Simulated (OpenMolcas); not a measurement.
# C2H4OS (thioacetic acid), step by step

Wanted: a single-point energy (HF/ANO-L-MB), then the vertical excitations (CASSCF(6,6)/ANO-L-VDZP), then the excited states (CASPT2(6,6)/ANO-L-VDZP) of C2H4OS (thioacetic acid). 

The results are computed with OpenMolcas 26.06.

### Step 1. The structure to begin with

C2H4OS has 8 atoms, charge 0, and is taken as a singlet. SMILES: `CC(=O)S`. Geometry: relaxed at GFN2-xTB. This is one conformer, not always the lowest.

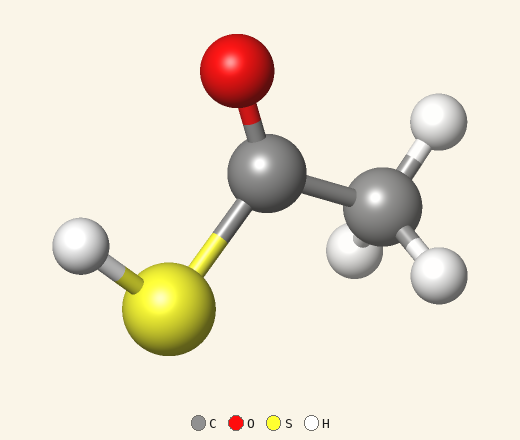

The structure, seen from a chosen angle (carbon grey, oxygen red, sulfur yellow, hydrogen white).

### Step 2. The energy at HF/ANO-L-MB (run 1)

The input, geom.xyz:

```xyz
8

C      0.009410     1.057320    -0.015950
C      0.318320    -0.398080    -0.149580
O      1.298360    -0.890920    -0.622820
S     -0.996150    -1.424000     0.504070
H      0.835690     1.648680    -0.402370
H     -0.165240     1.299780     1.030310
H     -0.899920     1.287530    -0.568790
H     -0.400470    -2.580320     0.225130
```

The input, step1.input:

```
&GATEWAY
Coord=geom.xyz
Basis=ANO-L-MB
Group=NoSym
&SEWARD
&SCF
PrOrbitals=0
```

Launch:

```bash
$ export MOLCAS_MEM=1860
$ pymolcas step1.input > step1.log
```

The program printed, cut to the lines that bear on the results:

```text
--- Start Module: gateway ---
[...]
--- Stop Module: gateway /rc=_RC_ALL_IS_WELL_ ---
--- Start Module: seward ---
[...]
      Basis functions           28
--- Stop Module: seward /rc=_RC_ALL_IS_WELL_ ---
[...]
--- Start Module: scf ---
[...]
       Convergence after  12 Iterations
[...]
::    Total SCF energy                               -550.1023702297
[...]
      Total spin, S                                     0.0000000000
[...]
      Total electronic charge=   40.000000
      Total            charge=   -0.000000
[...]
      Dipole Moment (debye):
      Origin of the operator (angstrom)=   -0.1024   -0.6605    0.0586
                   X= -9.7131E-01               Y=  6.9099E-01               Z=  4.5786E-01           Total=  1.2769E+00
      Quadrupole Moment (debye*angstrom):
[...]
--- Stop Module: scf /rc=_RC_ALL_IS_WELL_ ---
[...]
```

Wall time 2.1 s (1 thread of Arm Neoverse V2, shared host); peak memory 0.37 GiB.

### Step 3. The vertical excitations at CASSCF(6,6)/ANO-L-VDZP (RICD fitting, 3 states averaged) (run 2)

geom.xyz is that of step 2.

The input, step2.input:

```
&GATEWAY
Coord = geom.xyz
Basis = ANO-L-MB
Group = NoSym
&SEWARD
&RASSCF
FileOrb = $CurrDir/step1.ScfOrb
Spin = 1
Nactel = 6 0 0
Inactive = 17
Ras2 = 6
CIRoot = 3 3 1
OrbListing = Nothing
>>> COPY $Project.RunFile RUNFIL1
>>> COPY $Project.RasOrb INPORB
&GATEWAY
Coord = geom.xyz
Basis = ANO-L-VDZP
Group = NoSym
RICD
&SEWARD
>>> COPY $Project.RunFile RUNFIL2
&EXPBAS
&RASSCF
FileOrb = $Project.ExpOrb
Spin = 1
Nactel = 6 0 0
Inactive = 17
Ras2 = 6
CIRoot = 3 3 1
OrbListing = Nothing
```

Launch:

```bash
$ export MOLCAS_MEM=1860
$ pymolcas step2.input > step2.log
```

The program printed, cut to the lines that bear on the results:

```text
--- Start Module: gateway ---
[...]
      Basis functions           28
[...]
      Number of active orbitals                  6
[...]
      Spin quantum number                      0.0
[...]
      Active orbitals                            6
[...]
      Number of CSFs                           175
[...]
      Number of root(s) required                 3
[...]
      Convergence after 15 iterations
[...]
      Natural orbitals and occupation numbers for root  1
      sym 1:   1.973132   1.980135   1.979576   0.020599   0.020497   0.026061
      Natural orbitals and occupation numbers for root  2
      sym 1:   1.973990   0.998247   1.996513   1.001984   0.003202   0.026064
      Natural orbitals and occupation numbers for root  3
      sym 1:   1.972643   1.787541   1.186362   0.815990   0.210622   0.026841
      ************************************************************************************************************************
      *                                                    Final results                                                     *
[...]
::    RASSCF root number  1 Total energy:   -550.12321691
::    RASSCF root number  2 Total energy:   -549.97005948
::    RASSCF root number  3 Total energy:   -549.90698440
[...]
      Basis functions           80
[...]
      Convergence after 19 iterations
[...]
      Natural orbitals and occupation numbers for root  1
      sym 1:   1.978616   1.982719   1.983831   0.014995   0.017522   0.022317
      Natural orbitals and occupation numbers for root  2
      sym 1:   1.978894   0.998922   1.996177   1.001302   0.003466   0.021239
      Natural orbitals and occupation numbers for root  3
      sym 1:   1.977999   1.813720   1.169804   0.830724   0.186853   0.020901
      ************************************************************************************************************************
      *                                                    Final results                                                     *
[...]
::    RASSCF root number  1 Total energy:   -550.53973829
::    RASSCF root number  2 Total energy:   -550.36118754
::    RASSCF root number  3 Total energy:   -550.30868291
[...]
      Dipole Moment (debye):
      Origin of the operator (angstrom)=   -0.1024   -0.6605    0.0586
                   X= -2.8111E+00               Y= -5.1953E-01               Z=  1.3784E+00           Total=  3.1737E+00
      Quadrupole Moment (debye*angstrom):
[...]
```

It took 9.6 s on 1 thread of Arm Neoverse V2, shared host; peak memory 0.37 GiB.

The roots found:

```csv
excited state,energy (eV)
1,4.859
2,6.287
```

### Step 4. The excited states at CASPT2(6,6)/ANO-L-VDZP (RICD fitting, ipea shift 0.25 Eh, pt2 variant MS, 3 states averaged) (run 3)

geom.xyz is that of step 3.

The input, step3.inp:

```
>>> EXPORT MOLCAS_PRINT=2

&gateway
  coord
  geom.xyz
  basis
  ANO-L-VDZP
  group
  NoSym
  ricd

&seward

&rasscf
  fileorb
  $CurrDir/step2.RasOrb
  spin
  1
  nactel
  6 0 0
  inactive
  17
  ras2
  6
  ciroot
  3 3 1
  orblisting
  Nothing

&caspt2
  multistate
  all
  imaginary
  0.2

&rassi
  nrofjobiphs
  1 all
  iphnames
  JOBMIX
  ejob
```

Launch:

```bash
$ export MOLCAS_MEM=1860
$ pymolcas step3.inp > step3.log
```

The program printed:

```text
--- Start Module: gateway ---

                                              &GATEWAY

                       available to each process: 1.9 GB of memory, 1 thread

++    Symmetry information:
      ---------------------

                    Character Table for C1

                             E
                    a        1  x, y, xy, Rz, z, xz, Ry, yz, Rx, I
--

++    Basis set information:
      ----------------------

      Basis set label: C.ANO-L...3S2P1D.

      Electronic valence basis set:
      ------------------
      Associated Effective Charge   6.000000 au
      Associated Actual Charge      6.000000 au
      Nuclear Model: Point charge

      Shell  nPrim  nBasis  Cartesian Spherical Contaminant
         s      14       3        X
         p       9       2        X
         d       4       1                 X

      Basis set label: O.ANO-L...3S2P1D.

      Electronic valence basis set:
      ------------------
      Associated Effective Charge   8.000000 au
      Associated Actual Charge      8.000000 au
      Nuclear Model: Point charge

      Shell  nPrim  nBasis  Cartesian Spherical Contaminant
         s      14       3        X
         p       9       2        X
         d       4       1                 X

      Basis set label: S.ANO-L...4S3P1D.

      Electronic valence basis set:
      ------------------
      Associated Effective Charge  16.000000 au
      Associated Actual Charge     16.000000 au
      Nuclear Model: Point charge

      Shell  nPrim  nBasis  Cartesian Spherical Contaminant
         s      17       4        X
         p      12       3        X
         d       5       1                 X

      Basis set label: H.ANO-L...2S1P.

      Electronic valence basis set:
      ------------------
      Associated Effective Charge   1.000000 au
      Associated Actual Charge      1.000000 au
      Nuclear Model: Point charge

      Shell  nPrim  nBasis  Cartesian Spherical Contaminant
         s       8       2        X
         p       4       1        X
--

++    Molecular structure info:
      -------------------------

                    ************************************************
                    **** Cartesian Coordinates / bohr, angstrom ****
                    ************************************************

     Center  Label                x              y              z                     x              y              z
        1      C1               0.017782       1.998045      -0.030141              0.009410       1.057320      -0.015950
        2      C2               0.601538      -0.752262      -0.282665              0.318320      -0.398080      -0.149580
        3      O3               2.453545      -1.683595      -1.176959              1.298360      -0.890920      -0.622820
[... 4 lines of this table left out ...]
        8      H8              -0.756779      -4.876098       0.425434             -0.400470      -2.580320       0.225130

                    ***************************************
                    *    InterNuclear Distances / bohr    *
                    ***************************************

               1 C1            2 C2            3 O3            4 S4            5 H5            6 H6
    1 C1       0.000000
    2 C2       2.822894        0.000000
    3 O3       4.560987        2.257670        0.000000
    4 S4       5.153973        3.384458        4.934622        0.000000
    5 H5       2.054303        4.017969        4.895897        6.973738        0.000000
    6 H6       2.056200        4.012587        5.877665        5.472484        3.367831        0.000000
    7 H7       2.057555        4.009216        5.849305        5.513560        3.364810        3.325610
    8 H8       6.932629        4.399142        4.802699        2.513917        8.410086        7.501719

               7 H7            8 H8
    7 H7       0.000000
    8 H8       7.521020        0.000000

                    *******************************************
                    *    InterNuclear Distances / angstrom    *
                    *******************************************

               1 C1            2 C2            3 O3            4 S4            5 H5            6 H6
    1 C1       0.000000
    2 C2       1.493811        0.000000
    3 O3       2.413570        1.194707        0.000000
    4 S4       2.727365        1.790978        2.611289        0.000000
    5 H5       1.087090        2.126218        2.590797        3.690343        0.000000
    6 H6       1.088094        2.123370        3.110326        2.895914        1.782180        0.000000
    7 H7       1.088811        2.121586        3.095319        2.917650        1.780581        1.759837
    8 H8       3.668589        2.327926        2.541479        1.330308        4.450426        3.969739

               7 H7            8 H8
    7 H7       0.000000
    8 H8       3.979953        0.000000

                    **************************************
                    *    Valence Bond Angles / degree    *
                    **************************************
                          Atom centers                 Phi
                      2 C2       1 C1       5 H5       109.94
                      2 C2       1 C1       6 H6       109.65
                      2 C2       1 C1       7 H7       109.47
                      5 H5       1 C1       6 H6       110.03
                      5 H5       1 C1       7 H7       109.83
                      6 H6       1 C1       7 H7       107.88
                      1 C1       2 C2       3 O3       127.37

[... 64 lines left out ...]
      Nuclear repulsion energy =  154.73065504
[... 68 lines left out ...]
                                         RASSCF iterations: Energy and convergence statistics
[... 16 lines left out ...]
      Note: transformation to natural orbitals
[... 3 lines left out ...]
      energy=    -550.539738
[... 6 lines left out ...]
      printout of CI-coefficients larger than  0.05 for root  2
[... 1 line left out ...]
      conf/sym  111111     Coeff  Weight
[... 6 lines left out ...]
      energy=    -550.308682
[... 7 lines left out ...]
      Natural orbitals and occupation numbers for root  1
[... 5 lines left out ...]
      Natural orbitals and occupation numbers for root  3
[... 6 lines left out ...]
++    Final optimization conditions:
[... 13 lines left out ...]
      Final state energy(ies):
[... 3 lines left out ...]
::    RASSCF root number  2 Total energy:   -550.36118891
[... 1 line left out ...]
      Von Neumann Entropy (Root   1) =  0.22455
[... 80 lines left out ...]
      Von Neumann Entropy (Root   2) =  1.10337
[... 80 lines left out ...]
      Von Neumann Entropy (Root   3) =  1.51103
[... 81 lines left out ...]
      Natural orbitals for root   1 are written to the RASORB.1 file
[... 1 line left out ...]
      Natural orbitals for root   3 are written to the RASORB.3 file
[... 1 line left out ...]
      Spin density orbitals for root   2 are written to the SPDORB.2 file
[... 54 lines left out ...]
      Imaginary shift                            0.20
[... 45 lines left out ...]
  FINAL CASPT2 RESULT:
[... 5 lines left out ...]
      Total energy:            -551.1154628136
[... 29 lines left out ...]
 Compute H0 matrices for state    2
[... 29 lines left out ...]
      Reference energy:        -550.3611889085
[... 5 lines left out ...]
      Reference weight:           0.81203
[... 55 lines left out ...]
  FINAL CASPT2 RESULT:
[... 5 lines left out ...]
      Total energy:            -550.9033730133
[... 24 lines left out ...]
::    CASPT2 Root  1     Total energy:   -551.11546281
[... 1 line left out ...]
::    CASPT2 Root  3     Total energy:   -550.90337301
[... 17 lines left out ...]
::    MS-CASPT2 Root  2     Total energy:   -550.94841419
[... 21 lines left out ...]
        Conf  SGUGA info        Occupation    Coefficient         Weight
[... 23 lines left out ...]
        Conf  SGUGA info        Occupation    Coefficient         Weight
[... 6 lines left out ...]
--

--- Stop Module: caspt2 /rc=_RC_ALL_IS_WELL_ ---
--- Module caspt2 spent 3 seconds ---

--- Start Module: rassi ---

                                               &RASSI

                       available to each process: 1.9 GB of memory, 1 thread

      ********************************************************************************
      *                             General data section                             *
      ********************************************************************************

   Specific data for JOBIPH file JOBMIX
   -------------------------------------

   Header from SEWARD:

   CASSCF title (first line only):
       (No title given)

  STATE IRREP:                1
  SPIN MULTIPLICITY:          1
  ACTIVE ELECTRONS:           6
  MAX RAS1 HOLES:             0
  MAX RAS3 ELECTRONS:         0
  NR OF CONFIG:             175
 ###############################################################################
 ###    WARNING: EJOB used when HEFF is available, possible                  ###
 ###    extra interaction between states is ignored!                         ###
 ###############################################################################

   The following data are common to all the states:
   ------------------------------------------------
   (note: frozen counts as inactive, deleted as secondary)

      Nr of irreps: 1

                 Total     No./Irrep
      Irrep                  1
                             a

      INACTIVE      17      17
      ACTIVE         6       6
      SECONDARY     57      57
      BASIS         80      80

      RAS1           0       0
      RAS2           6       6
      RAS3           0       0

        MATRIX ELEMENTS WILL BE COMPUTED FOR THE FOLLOWING ONE-ELECTRON OPERATORS, UNLESS ZERO BY SYMMETRY.
   (Herm=Hermitian, Anti=Antihermitian, Sing=Singlet operator, Trip=Triplet operator)
     MLTPL  0   1 (HERMSING)     MLTPL  1   1 (HERMSING)     MLTPL  1   2 (HERMSING)
     MLTPL  1   3 (HERMSING)     MLTPL  2   1 (HERMSING)     MLTPL  2   2 (HERMSING)
     MLTPL  2   3 (HERMSING)     MLTPL  2   4 (HERMSING)     MLTPL  2   5 (HERMSING)
     MLTPL  2   6 (HERMSING)     VELOCITY   1 (ANTISING)     VELOCITY   2 (ANTISING)
     VELOCITY   3 (ANTISING)     ANGMOM     1 (ANTISING)     ANGMOM     2 (ANTISING)
     ANGMOM     3 (ANTISING)     MLTPV  2   1 (ANTISING)     MLTPV  2   2 (ANTISING)
     MLTPV  2   3 (ANTISING)     MLTPV  2   4 (ANTISING)     MLTPV  2   5 (ANTISING)
     MLTPV  2   6 (ANTISING)

       EIGENSTATES OF A SPIN-FREE HAMILTONIAN WILL BE COMPUTED BASED ON:

  a Hamiltonian matrix assumed to be diagonal with energies read from the wavefunction file(s).

  Nr of states:                    3

   State:        1   2   3
  JobIph:        1   1   1
 Root nr:        1   2   3

  HAMILTONIAN MATRIX FOR THE ORIGINAL STATES:

  Diagonal, with energies
   -551.11652493   -550.94841419   -550.90231089

      OVERLAP MATRIX FOR THE ORIGINAL STATES:

  Diagonal, with elements
      1.00000000      1.00000000      1.00000000

::    RASSI State    1     Total energy:    -551.11652492524695
::    RASSI State    2     Total energy:    -550.94841418956435
::    RASSI State    3     Total energy:    -550.90231088596647

      ****************************************************************************************************
      *                                         Spin-free section                                        *
      *                 Note: index according to input order, order according to energy.                 *
      ****************************************************************************************************

  SPIN-FREE ENERGIES:
  (Shifted by EMIN (a.u.) =       -551.1165249252)

 SF State       Relative EMIN(au)   Rel lowest level(eV)    D:o, cm**(-1)

     1             0.0000000000        0.0000000000              0.0000
     2             0.1681107357        4.5745261608          36896.0417
     3             0.2142140393        5.8290609622          47014.5473

++ Dipole transition strengths (spin-free states):
   -----------------------------------------------
     for osc. strength at least  1.00000000E-05

      From   To        Osc. strength     Einstein coefficients Ax, Ay, Az (sec-1)    Total A (sec-1)
     -----------------------------------------------------------------------------------------------
         1    2       1.90018392E-04  3.55351183E+04  8.79065266E+01  1.36920005E+05  1.72543029E+05
         1    3       3.96648793E-02  3.46623876E+07  1.53045865E+07  8.51376884E+06  5.84807429E+07
         2    3       4.46667546E-05  5.54826507E+02  5.44906454E-01  2.49504672E+03  3.05041814E+03
     -----------------------------------------------------------------------------------------------
--

++ Velocity transition strengths (spin-free states):
   -------------------------------------------------
     for osc. strength at least  1.00000000E-05

      From   To        Osc. strength     Einstein coefficients Ax, Ay, Az (sec-1)    Total A (sec-1)
     -----------------------------------------------------------------------------------------------
         1    2       7.21203203E-04  1.31461224E+05  1.09744501E+02  5.23305563E+05  6.54876532E+05
         1    3       6.33806223E-02  5.72773607E+07  2.20606592E+07  1.41085238E+07  9.34465438E+07
         2    3       3.42885910E-03  4.37376669E+04  8.84487449E+00  1.90419907E+05  2.34166419E+05
     -----------------------------------------------------------------------------------------------
--

++ Length and velocity gauge comparison (spin-free states):
   --------------------------------------------------------

 --------------------------------------------------
 A comparison between the dipole oscillator strengths in
 length and velocity gauge will be performed

     All dipole oscillator differences above the tolerance of   1.00000000E-01  will be printed

 Due to basis set deficiency these oscillator may be problematic

 The tolerance is defined as ABS(1-O_l/O_v)
 O_l : dipole oscillator strength in length gauge
 O_p : dipole oscillator strength in velocity gauge
 --------------------------------------------------

  Problematic transitions have been found

      From   To       Difference (%) Osc. st. (len.) Osc. st. (vel.)
     ---------------------------------------------------------------
         1    2            73.652586  1.90018392E-04  7.21203203E-04
         1    3            37.417971  3.96648793E-02  6.33806223E-02
         2    3            98.697329  4.46667546E-05  3.42885910E-03
     ---------------------------------------------------------------

 Number of problematic transitions =                     3

--

 Electric-dipole - electric-octupole not included
 Electric-dipole - magnetic-quadrupole not included

      ****************************************************************************************************
      *                                    Special properties section                                    *
      ****************************************************************************************************

--- Stop Module: rassi /rc=_RC_ALL_IS_WELL_ ---

.##################.
.# Happy landing! #.
.##################.

    Timing: Wall=7.50 User=6.71 System=0.78
```

It took 7.8 s on 1 thread of Arm Neoverse V2, shared host; peak memory 0.083 GiB.

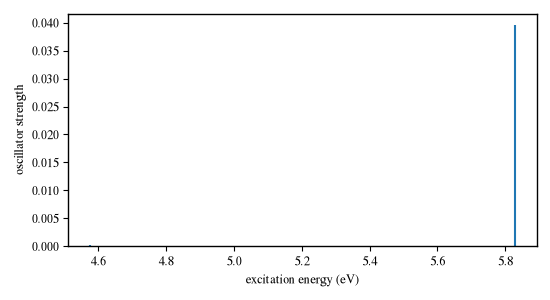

Vertical excitations as sticks.

The roots found:

| excited state | energy (eV) | strength |
| --- | --- | --- |
| 1 | 4.575 | 0.0002 |
| 2 | 5.829 | 0.0397 |

(Continued in part 2 of 2.)
